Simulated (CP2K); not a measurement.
**PM3 run of C3H7GeO (SMILES [CH2]/C=C\[O][GeH3])**

What is the energy change on altering one bond length of C3H7GeO at PM3? 

The calculation is run with CP2K 2026.2.

2 further runs of the same task are left out: 2 set aside as unsound or not needed.

### 1 The structure to begin with

C3H7GeO has 12 atoms, charge 0, and is taken as a doublet. SMILES: `[CH2]/C=C\[O][GeH3]`. The shape comes from GFN2-xTB, which is rough for such elements, and wasn't checked as a minimum. This is one conformer, not always the lowest.

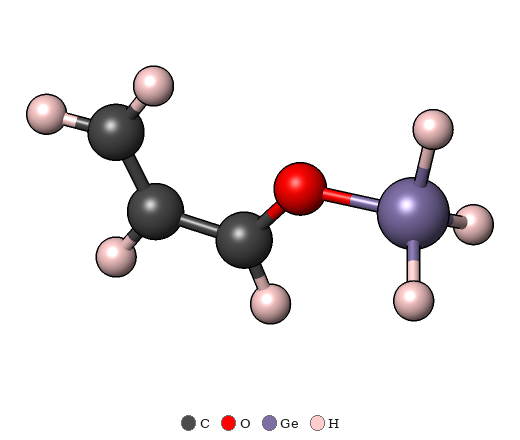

The structure, seen from a chosen angle (carbon dark grey, oxygen red, germanium purple, hydrogen pink).

### 2 The energy at PM3

The input, qs.inp:

```
&GLOBAL
 PROJECT qs
 RUN_TYPE ENERGY
 PRINT_LEVEL MEDIUM
&END GLOBAL

&FORCE_EVAL
 METHOD QUICKSTEP
 &DFT
  CHARGE 0
  MULTIPLICITY 2
  UNRESTRICTED_KOHN_SHAM T
  &QS
   METHOD PM3
   EPS_DEFAULT 1.0E-10
   &SE
    &COULOMB
     CUTOFF [angstrom] 50
     RC_RANGE [angstrom] 0
    &END COULOMB
    &EXCHANGE
     CUTOFF [angstrom] 50
     RC_RANGE [angstrom] 0
    &END EXCHANGE
   &END SE
  &END QS
  &POISSON
   PERIODIC NONE
   POISSON_SOLVER ANALYTIC
  &END POISSON
  &SCF
   SCF_GUESS ATOMIC
   EPS_SCF 1.0E-06
   MAX_SCF 40
   &OT ON
    MINIMIZER DIIS
    PRECONDITIONER FULL_ALL
   &END OT
   &OUTER_SCF
    EPS_SCF 1.0E-06
    MAX_SCF 10
   &END OUTER_SCF
  &END SCF
  &PRINT
   &MOMENTS
    PERIODIC F
    REFERENCE COM
    MAX_MOMENT 1
   &END MOMENTS
   &MO_CUBES
    NLUMO 5
    NHOMO -1
    WRITE_CUBE F
   &END MO_CUBES
   &HIRSHFELD OFF
   &END HIRSHFELD
  &END PRINT
 &END DFT
 &SUBSYS
  &CELL
   ABC [angstrom] 21.1 21.4 20.7
   PERIODIC NONE
  &END CELL
  &COORD
   SCALED T
   C    0.46766611   0.59131916   0.58316329
   C    0.43071209   0.54750701   0.55340966
   C    0.45282962   0.50007103   0.51398792
   O    0.51550829   0.49372944   0.50143382
   Ge   0.55336280   0.43632617   0.45455459
   H    0.51825806   0.59106636   0.57710145
   H    0.44732441   0.62698037   0.61318986
   H    0.37988886   0.54881636   0.56038454
   H    0.42039929   0.46708785   0.49213671
   H    0.52770735   0.43848318   0.38681014
   H    0.62011114   0.45776121   0.46048744
   H    0.54115000   0.37301963   0.48352029
  &END COORD
 &END SUBSYS
&END FORCE_EVAL
```

On the command line:

```sh
OMP_NUM_THREADS=1 cp2k.psmp qs.inp > qs.out
```

What it wrote (excerpt; [...] marks lines left out):

```text
CP2K| version string:                                       CP2K version 2026.2
[...]
 GLOBAL| Method name                                                        CP2K
[...]
 GLOBAL| Run type                                                         ENERGY
[...]
                             - Atoms:                                         12
[...]
                             - Spherical basis functions:                     27
[...]
 Number of electrons:                                                         15
[...]
     1 OT DIIS     0.15E+00    0.0     0.17399783       -24.8424034282 -2.48E+01
[...]
     9 OT DIIS     0.15E+00    0.0     0.00000072       -30.9673874263 -1.48E-09
  *** SCF run converged in     9 steps ***
  Core-core repulsion energy [eV]:                           1967.18656445827719
  Core Hamiltonian energy [eV]:                             -1298.85473100834542
  Two-electron integral energy [eV]:                        -3021.99459948069943
  Electronic energy [eV]:                                   -2809.85203074869514
  Total energy [eV]:                                         -842.66546629041807
  Atomic reference energy [eV]:                               843.07158282121543
  Heat of formation [kcal/mol]:                                 9.36527042578686
[...]
 SE_DIPOLE| Moment [Debye]         -0.36046756       1.84082504       1.37055572
 SE_DIPOLE| Derivative [a.u.]       0.00000000       0.00000000       0.00000000
 *** WARNING in qs_scf_post_se.F:140 :: Printing of MO cube files not ***
 *** implemented for Semi-Empirical method.                           ***
 ENERGY| Total FORCE_EVAL ( QS ) energy [hartree]            -30.967387426251264
[...]
```

Run time: 1.7 s. Hardware: 1 thread of Arm Neoverse N1, shared host; peak memory 0.14 GiB.

### 3 The distorted shape

The input, molecule.inp:

```
&GLOBAL
  PROJECT_NAME molecule
  RUN_TYPE ENERGY
  PRINT_LEVEL MEDIUM
&END GLOBAL
&FORCE_EVAL
  METHOD QUICKSTEP
  &DFT
    CHARGE 0
    MULTIPLICITY 2
    UKS T
    &QS
      METHOD PM3
      EPS_DEFAULT 1.0E-10
      &SE
        &COULOMB
          CUTOFF [angstrom] 50
          RC_RANGE [angstrom] 0
        &END COULOMB
        &EXCHANGE
          CUTOFF [angstrom] 50
          RC_RANGE [angstrom] 0
        &END EXCHANGE
      &END SE
    &END QS
    &POISSON
      PERIODIC NONE
      POISSON_SOLVER ANALYTIC
    &END POISSON
    &SCF
      SCF_GUESS ATOMIC
      EPS_SCF 1.0E-06
      MAX_SCF 40
      &OT ON
        MINIMIZER DIIS
        PRECONDITIONER FULL_ALL
      &END OT
      &OUTER_SCF
        EPS_SCF 1.0E-06
        MAX_SCF 10
      &END OUTER_SCF
    &END SCF
    ! extra output
    &PRINT
      &MOMENTS
        PERIODIC F
        REFERENCE COM
        MAX_MOMENT 1
      &END MOMENTS
      &MO_CUBES
        NLUMO 5
        NHOMO -1
        WRITE_CUBE F
      &END MO_CUBES
      &HIRSHFELD OFF
      &END HIRSHFELD
    &END PRINT
  &END DFT
  ! atoms, cell and kinds
  &SUBSYS
    &CELL
      ABC [angstrom] 21.1 21.9 21.1
      PERIODIC NONE
    &END CELL
    &COORD
      SCALED T
      C    0.46766611   0.57878018   0.57274957
      C    0.43071209   0.53596831   0.54356000
      C    0.45282962   0.48961534   0.50488559
      O    0.51550829   0.48341854   0.49256948
      Ge   0.55336280   0.42732584   0.44657896
      H    0.51825806   0.57853315   0.56680265
      H    0.43511943   0.63453534   0.61988123
      H    0.37988886   0.53724776   0.55040265
      H    0.42039929   0.45738521   0.48344863
      H    0.52770735   0.42943361   0.38011877
      H    0.62011114   0.44827151   0.45239934
      H    0.54115000   0.36546466   0.47499555
    &END COORD
  &END SUBSYS
&END FORCE_EVAL
```

On the command line:

```sh
OMP_NUM_THREADS=1 cp2k.psmp -i molecule.inp > molecule.out 2>&1
```

What it wrote (excerpt; [...] marks lines left out):

```text
CP2K| version string:                                       CP2K version 2026.2
[...]
 GLOBAL| Method name                                                        CP2K
[...]
 GLOBAL| Run type                                                         ENERGY
[...]
                             - Atoms:                                         12
[...]
                             - Spherical basis functions:                     27
[...]
 Number of electrons:                                                         15
[...]
     1 OT DIIS     0.15E+00    0.0     0.16724010       -24.9764571219 -2.50E+01
[...]
    14 OT DIIS     0.15E+00    0.0     0.00000049       -30.8707057224 -1.04E-09
  *** SCF run converged in    14 steps ***
  Core-core repulsion energy [eV]:                           1941.69605768550423
  Core Hamiltonian energy [eV]:                             -1293.38953587256583
  Two-electron integral energy [eV]:                        -2976.68229029552276
  Electronic energy [eV]:                                   -2781.73068102032767
  Total energy [eV]:                                         -840.03462333482310
  Atomic reference energy [eV]:                               843.07158282121543
  Heat of formation [kcal/mol]:                                70.03395504826662
[...]
 SE_DIPOLE| Moment [Debye]         -0.46887047       2.00745078       1.50746889
 SE_DIPOLE| Derivative [a.u.]       0.00000000       0.00000000       0.00000000
 *** WARNING in qs_scf_post_se.F:140 :: Printing of MO cube files not ***
 *** implemented for Semi-Empirical method.                           ***
 ENERGY| Total FORCE_EVAL ( QS ) energy [hartree]            -30.870705722392934
[...]
```

It took 1.9 s on 1 thread of Arm Neoverse N1, shared host; peak memory 0.14 GiB.

### 4 Outcome

At PM3:

```
                                                         quantity          value
                                        first shape: total energy   -30.96739 Eh
                                       first shape: dipole moment         2.32 D
                                   first shape: heat of formation   9.4 kcal/mol
                                    distorted shape: total energy   -30.87071 Eh
                                   distorted shape: dipole moment         2.55 D
                               distorted shape: heat of formation  70.0 kcal/mol
energy change with the C1–H7 bond stretched from 1.074 to 1.718 Å       2.631 eV
```

**Reading.** With the C1–H7 bond stretched from 1.074 to 1.718 Å the energy rises by 2.63 eV (254 kJ/mol). The first shape isn't relaxed at this level, so the change isn't measured from a minimum.
